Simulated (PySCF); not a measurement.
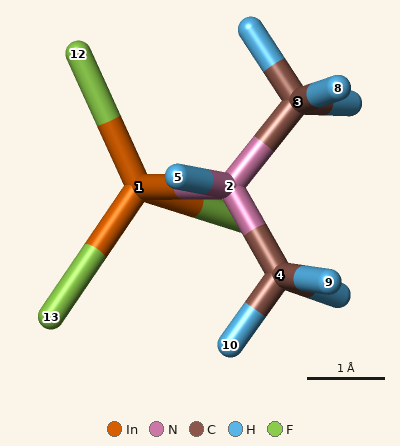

Fig. 1: The starting structure (stick view, seen at a tilt; atoms are numbered from 1 in the order of the input). Sticks mark near contacts. Bond lengths as drawn: C–H 1.05 to 1.17 Å, C–N 1.35 to 1.42 Å, F–In 1.93 to 2.14 Å, H–N 1.01 Å and In–N 2.23 Å.

## Run report: C2H7F3InN, geometry relaxation (part 1 of 2)

C2H7F3InN (In(NHMe2)F3), computed with PBE0-D3(BJ)/def2-SVP geometry optimisation, gas phase (PySCF 2.14.0).

It belongs to a series of runs on one base structure; here: donor: NH3 to NHMe2.

### The input
```
{"job": {"xc": "PBE0", "basis": "def2-SVP", "d3": "d3bj", "grid": 1, "maxiter": 30, "shake": 0.03, "kind": "geom"}, "charge": 0, "multiplicity": 1}
In     0.207990     0.206420    -1.911850
N      0.154550     0.305400     0.315420
C      0.898970    -0.797560     0.817320
C     -1.093010     0.345580     0.823880
H      0.620660     1.174660     0.536140
H      1.952170    -0.732690     0.412730
H      0.523950    -1.733060     0.531790
H      1.064680    -0.742910     1.921190
H     -1.213250     0.422000     1.985290
H     -1.731390     1.183150     0.436760
H     -1.725520    -0.583190     0.545020
F      2.119270     0.278040    -2.135350
F     -0.899310     2.023630    -2.127120
F     -0.899180    -1.393290    -2.108000
```

The first line tells a small driver script what to run in PySCF; the rest is the geometry in Å.

Launched with:
```bash
OMP_NUM_THREADS=1 python <driver script> task.json out
```

### The program's output
```
step   0  E = -624.13165714  max force = 0.139318
step   1  E = -624.16113245  max force = 0.027052
step   2  E = -624.16402437  max force = 0.015636
step   3  E = -624.16515339  max force = 0.006053
step   4  E = -624.16541523  max force = 0.001799
step   5  E = -624.16552355  max force = 0.001618
step   6  E = -624.16559652  max force = 0.001467
step   7  E = -624.16563129  max force = 0.001114
step   8  E = -624.16568583  max force = 0.000813
step   9  E = -624.16573319  max force = 0.001378
step  10  E = -624.16578465  max force = 0.001412
step  11  E = -624.16581988  max force = 0.001042
step  12  E = -624.16584224  max force = 0.000298
step  13  E = -624.16585637  max force = 0.000545
step  14  E = -624.16586982  max force = 0.000584
step  15  E = -624.16588648  max force = 0.000547
step  16  E = -624.16590066  max force = 0.000580
step  17  E = -624.16592099  max force = 0.000590
step  18  E = -624.16593405  max force = 0.000478
step  19  E = -624.16593030  max force = 0.000298
step  20  E = -624.16593416  max force = 0.000292
optimisation converged
```

### Trajectory as extended XYZ (Å, eV, eV/Å), 21 frames, from step=0 to step=20
```
14
Properties=species:S:1:pos:R:3:forces:R:3 step=0 energy=-16983.48745
In    0.2080    0.2064   -1.9119   -2.1969   2.2576  -0.5309
N     0.1545    0.3054    0.3154    2.6653   0.2476  -1.2048
C     0.8990   -0.7976    0.8173    3.9679   0.9998   1.2601
C    -1.0930    0.3456    0.8239   -7.1640  -0.3509   2.6320
H     0.6207    1.1747    0.5361    0.4852   0.3721   0.0105
H     1.9522   -0.7327    0.4127   -0.8374  -0.1306   0.0684
H     0.5240   -1.7331    0.5318   -1.0996  -1.6261  -0.5161
H     1.0647   -0.7429    1.9212   -0.5370  -0.1527  -0.3310
H    -1.2132    0.4220    1.9853    0.7135  -0.1626  -1.5784
H    -1.7314    1.1831    0.4368    0.7536  -0.2999  -0.0366
H    -1.7255   -0.5832    0.5450    1.1350   1.0895   0.2609
F     2.1193    0.2780   -2.1353    0.7029  -0.0389  -0.1448
F    -0.8993    2.0236   -2.1271    1.3269  -2.1232   0.1934
F    -0.8992   -1.3933   -2.1080    0.0846  -0.0818  -0.0828
14
Properties=species:S:1:pos:R:3:forces:R:3 step=1 energy=-16984.28951
In    0.1817    0.2398   -1.9419    0.7414  -1.0290   0.3060
N     0.1526    0.3135    0.3517    0.9337   0.0695  -0.4769
C     0.9663   -0.7976    0.8446    0.2949  -0.0948   0.2797
C    -1.1887    0.3634    0.8596   -1.3308   0.0083   0.6100
H     0.6360    1.1892    0.5659   -0.0981  -0.0274  -0.0051
H     1.9837   -0.7514    0.4215   -0.1938   0.1061  -0.1573
H     0.5088   -1.7468    0.5344   -0.0441  -0.0275   0.0533
H     1.0769   -0.7741    1.9429   -0.1853  -0.0768   0.0109
H    -1.2434    0.4333    1.9633    0.2183   0.0073  -0.0544
H    -1.7513    1.2152    0.4472    0.2914   0.0548  -0.1250
H    -1.7629   -0.5319    0.5765    0.2381  -0.1065  -0.1439
F     2.1263    0.3358   -2.2127   -0.1353  -0.1245   0.0312
F    -0.8143    1.8476   -2.1320   -0.8153   1.3911  -0.2894
F    -0.8910   -1.3799   -2.1779    0.0849  -0.1505  -0.0391
14
Properties=species:S:1:pos:R:3:forces:R:3 step=2 energy=-16984.36821
In    0.1852    0.2362   -1.9406   -0.5258   0.8041   0.1125
N     0.1609    0.3125    0.3598    0.4666  -0.0201  -0.3172
C     0.9712   -0.8023    0.8688   -0.2661  -0.1285  -0.0019
C    -1.2046    0.3614    0.8640   -0.1749   0.1035   0.0336
H     0.6397    1.1910    0.5737   -0.0961  -0.0417   0.0284
H     1.9750   -0.7493    0.4318    0.0610   0.0182  -0.0825
H     0.4980   -1.7511    0.5561    0.1119   0.1490   0.0747
H     1.0531   -0.7851    1.9677   -0.0477  -0.0038   0.0320
H    -1.2383    0.4332    1.9584    0.0396   0.0240   0.2049
H    -1.7237    1.2223    0.4262    0.0187   0.0771  -0.0640
H    -1.7412   -0.5416    0.5601   -0.0395  -0.1942  -0.1114
F     2.1303    0.3065   -2.2000   -0.1283  -0.0809   0.0263
F    -0.8615    1.9264   -2.2036    0.4614  -0.7124   0.0739
F    -0.8634   -1.4040   -2.1792    0.1192   0.0057  -0.0094
14
Properties=species:S:1:pos:R:3:forces:R:3 step=3 energy=-16984.39893
In    0.1826    0.2433   -1.9266   -0.3113   0.3023   0.0795
N     0.1643    0.3174    0.3547    0.2405  -0.0634  -0.1284
C     0.9636   -0.7998    0.8706   -0.0635   0.0013  -0.0029
C    -1.2065    0.3648    0.8557   -0.1144  -0.0016   0.0164
H     0.6367    1.1960    0.5744   -0.0158  -0.0052   0.0488
H     1.9686   -0.7437    0.4318    0.0308  -0.0294   0.0074
H     0.4951   -1.7461    0.5578    0.0321   0.0516   0.0069
H     1.0330   -0.7828    1.9711   -0.0029   0.0085  -0.0005
H    -1.2382    0.4346    1.9564   -0.0074  -0.0019  -0.0207
H    -1.7124    1.2315    0.4096   -0.0380   0.0032   0.0089
H    -1.7316   -0.5469    0.5356   -0.0091   0.0239   0.0043
F     2.1219    0.2919   -2.1759    0.0779  -0.0626  -0.0088
F    -0.8479    1.9012   -2.2076    0.1234  -0.1618   0.0032
F    -0.8486   -1.4053   -2.1642    0.0576  -0.0648  -0.0140
14
Properties=species:S:1:pos:R:3:forces:R:3 step=4 energy=-16984.40605
In    0.1806    0.2525   -1.9184   -0.0508  -0.0119   0.0304
N     0.1690    0.3208    0.3524    0.0731  -0.0068  -0.0301
C     0.9620   -0.7975    0.8737   -0.0228   0.0141   0.0199
C    -1.2104    0.3679    0.8453    0.0098  -0.0127  -0.0187
H     0.6379    1.1981    0.5832   -0.0033   0.0069   0.0355
H     1.9727   -0.7477    0.4451   -0.0089  -0.0023   0.0128
H     0.4949   -1.7403    0.5561   -0.0011  -0.0142  -0.0160
H     1.0174   -0.7809    1.9748    0.0123   0.0050  -0.0012
H    -1.2464    0.4306    1.9457   -0.0158  -0.0015  -0.0048
H    -1.7152    1.2375    0.4022   -0.0051  -0.0079   0.0078
H    -1.7324   -0.5418    0.5159   -0.0125   0.0105   0.0030
F     2.1255    0.2719   -2.1608    0.0051  -0.0427  -0.0065
F    -0.8421    1.8949   -2.2162   -0.0341   0.0925  -0.0287
F    -0.8330   -1.4099   -2.1557    0.0540  -0.0291  -0.0035
14
Properties=species:S:1:pos:R:3:forces:R:3 step=5 energy=-16984.40900
In    0.1805    0.2610   -1.9139    0.0001  -0.0322   0.0007
N     0.1730    0.3237    0.3536   -0.0330   0.0136   0.0358
C     0.9594   -0.7975    0.8778    0.0006   0.0035   0.0056
C    -1.2126    0.3684    0.8375    0.0557  -0.0124  -0.0290
H     0.6391    1.1995    0.5960   -0.0019   0.0005   0.0186
H     1.9735   -0.7483    0.4574   -0.0037   0.0004   0.0085
H     0.4948   -1.7385    0.5522   -0.0095  -0.0165  -0.0152
H     1.0063   -0.7841    1.9794    0.0069   0.0039  -0.0022
H    -1.2574    0.4240    1.9380   -0.0089  -0.0041  -0.0115
H    -1.7135    1.2412    0.3965   -0.0036  -0.0026   0.0053
H    -1.7334   -0.5384    0.4975   -0.0003   0.0091   0.0037
F     2.1265    0.2552   -2.1534    0.0010  -0.0210  -0.0099
F    -0.8400    1.9020   -2.2257   -0.0318   0.0832  -0.0130
F    -0.8156   -1.4121   -2.1498    0.0283  -0.0253   0.0026
14
Properties=species:S:1:pos:R:3:forces:R:3 step=6 energy=-16984.41099
In    0.1814    0.2746   -1.9091    0.0171  -0.0133  -0.0185
N     0.1766    0.3271    0.3583   -0.0755   0.0321   0.0497
C     0.9561   -0.7998    0.8801    0.0139  -0.0115  -0.0099
C    -1.2141    0.3667    0.8294    0.0484  -0.0077  -0.0283
H     0.6395    1.2003    0.6165    0.0020  -0.0044  -0.0006
H     1.9741   -0.7496    0.4698   -0.0037   0.0027   0.0012
H     0.4931   -1.7371    0.5407   -0.0063  -0.0060  -0.0057
H     0.9938   -0.7944    1.9819   -0.0014  -0.0037  -0.0004
H    -1.2712    0.4099    1.9294   -0.0019  -0.0042   0.0008
H    -1.7121    1.2440    0.3937    0.0034  -0.0011   0.0029
H    -1.7316   -0.5359    0.4741    0.0007  -0.0014   0.0003
F     2.1274    0.2439   -2.1522   -0.0077   0.0016  -0.0105
F    -0.8376    1.9183   -2.2279    0.0007   0.0190   0.0068
F    -0.7949   -1.4118   -2.1414    0.0102  -0.0021   0.0123
14
Properties=species:S:1:pos:R:3:forces:R:3 step=7 energy=-16984.41193
In    0.1838    0.2857   -1.9056    0.0230   0.0084  -0.0163
N     0.1775    0.3294    0.3631   -0.0573   0.0219   0.0320
C     0.9535   -0.8030    0.8780    0.0133  -0.0142  -0.0139
C    -1.2151    0.3633    0.8259    0.0154  -0.0014  -0.0095
H     0.6389    1.2003    0.6316    0.0021  -0.0051  -0.0049
H     1.9733   -0.7501    0.4731    0.0010   0.0014  -0.0021
H     0.4910   -1.7366    0.5269   -0.0019   0.0013  -0.0011
H     0.9867   -0.8076    1.9801   -0.0058  -0.0056  -0.0001
H    -1.2798    0.3963    1.9259    0.0017  -0.0037   0.0030
H    -1.7118    1.2440    0.3958    0.0020   0.0018   0.0013
H    -1.7301   -0.5362    0.4596    0.0039  -0.0040  -0.0033
F     2.1286    0.2464   -2.1563   -0.0070   0.0104  -0.0089
F    -0.8339    1.9318   -2.2225    0.0127  -0.0103   0.0102
F    -0.7819   -1.4076   -2.1323   -0.0032  -0.0007   0.0136
14
Properties=species:S:1:pos:R:3:forces:R:3 step=8 energy=-16984.41342
In    0.1911    0.3087   -1.8981    0.0242   0.0271  -0.0041
N     0.1772    0.3333    0.3730    0.0012  -0.0015  -0.0128
C     0.9485   -0.8109    0.8701    0.0022  -0.0108  -0.0120
C    -1.2180    0.3551    0.8221   -0.0418   0.0040   0.0223
H     0.6361    1.1990    0.6610    0.0026  -0.0046  -0.0051
H     1.9715   -0.7511    0.4745    0.0046   0.0003  -0.0031
H     0.4865   -1.7355    0.4945    0.0055   0.0091   0.0027
H     0.9733   -0.8387    1.9720   -0.0075  -0.0063  -0.0002
H    -1.2950    0.3662    1.9218    0.0054  -0.0026   0.0037
H    -1.7136    1.2427    0.4050    0.0011   0.0028  -0.0002
H    -1.7269   -0.5385    0.4335    0.0038  -0.0048  -0.0074
F     2.1328    0.2644   -2.1668   -0.0030   0.0184  -0.0042
F    -0.8249    1.9579   -2.2083    0.0174  -0.0373   0.0061
F    -0.7581   -1.3966   -2.1112   -0.0157   0.0061   0.0142
14
Properties=species:S:1:pos:R:3:forces:R:3 step=9 energy=-16984.41471
In    0.2011    0.3336   -1.8894    0.0240   0.0336   0.0082
N     0.1756    0.3361    0.3829    0.0479  -0.0220  -0.0454
C     0.9433   -0.8200    0.8589   -0.0104  -0.0054  -0.0042
C    -1.2221    0.3452    0.8204   -0.0709   0.0068   0.0392
H     0.6321    1.1960    0.6907    0.0024  -0.0025   0.0000
H     1.9695   -0.7517    0.4730    0.0070  -0.0001  -0.0006
H     0.4831   -1.7342    0.4566    0.0091   0.0106   0.0017
H     0.9591   -0.8747    1.9600   -0.0052  -0.0036  -0.0001
H    -1.3086    0.3321    1.9195    0.0058  -0.0021   0.0023
H    -1.7170    1.2403    0.4190   -0.0010   0.0020  -0.0008
H    -1.7248   -0.5414    0.4082    0.0036  -0.0025  -0.0089
F     2.1394    0.2950   -2.1770    0.0010   0.0190   0.0005
F    -0.8164    1.9824   -2.1939    0.0095  -0.0389  -0.0030
F    -0.7337   -1.3825   -2.0858   -0.0229   0.0051   0.0109
14
Properties=species:S:1:pos:R:3:forces:R:3 step=10 energy=-16984.41611
In    0.2154    0.3660   -1.8776    0.0190   0.0233   0.0180
N     0.1732    0.3378    0.3943    0.0726  -0.0308  -0.0579
C     0.9371   -0.8321    0.8431   -0.0201  -0.0001   0.0074
C    -1.2284    0.3315    0.8197   -0.0645   0.0053   0.0370
H     0.6264    1.1898    0.7277    0.0022  -0.0008   0.0066
H     1.9678   -0.7520    0.4714    0.0057   0.0008   0.0041
H     0.4811   -1.7322    0.4060    0.0088   0.0075  -0.0024
H     0.9399   -0.9219    1.9420   -0.0006   0.0008  -0.0003
H    -1.3236    0.2866    1.9173    0.0034  -0.0018  -0.0012
H    -1.7225    1.2365    0.4400   -0.0024  -0.0002  -0.0006
H    -1.7231   -0.5447    0.3770    0.0007   0.0005  -0.0069
F     2.1498    0.3447   -2.1864    0.0045   0.0126   0.0050
F    -0.8094    2.0091   -2.1797   -0.0066  -0.0224  -0.0131
F    -0.7032   -1.3630   -2.0515   -0.0225   0.0051   0.0042
14
Properties=species:S:1:pos:R:3:forces:R:3 step=11 energy=-16984.41707
In    0.2259    0.3887   -1.8692    0.0132   0.0069   0.0166
N     0.1721    0.3376    0.4007    0.0536  -0.0208  -0.0368
C     0.9333   -0.8406    0.8328   -0.0165   0.0014   0.0118
C    -1.2328    0.3217    0.8193   -0.0270   0.0016   0.0156
H     0.6230    1.1835    0.7518    0.0007  -0.0001   0.0086
H     1.9679   -0.7519    0.4736    0.0024   0.0013   0.0066
H     0.4827   -1.7308    0.3712    0.0043   0.0019  -0.0053
H     0.9248   -0.9535    1.9295    0.0012   0.0024  -0.0001
H    -1.3321    0.2546    1.9154   -0.0001  -0.0016  -0.0023
H    -1.7262    1.2335    0.4553   -0.0024  -0.0016   0.0002
H    -1.7226   -0.5464    0.3554   -0.0009   0.0025  -0.0028
F     2.1583    0.3843   -2.1881    0.0047   0.0044   0.0065
F    -0.8093    2.0229   -2.1759   -0.0163  -0.0026  -0.0147
F    -0.6843   -1.3476   -2.0284   -0.0168   0.0042  -0.0038
```

Time and hardware: the PBE0-D3(BJ)/def2-SVP geometry optimisation behind this (14 atoms in its input) took 3.5 min on one thread of Arm Neoverse V2, with a peak memory of 0.57 GiB. The host was shared, so the time is rough.
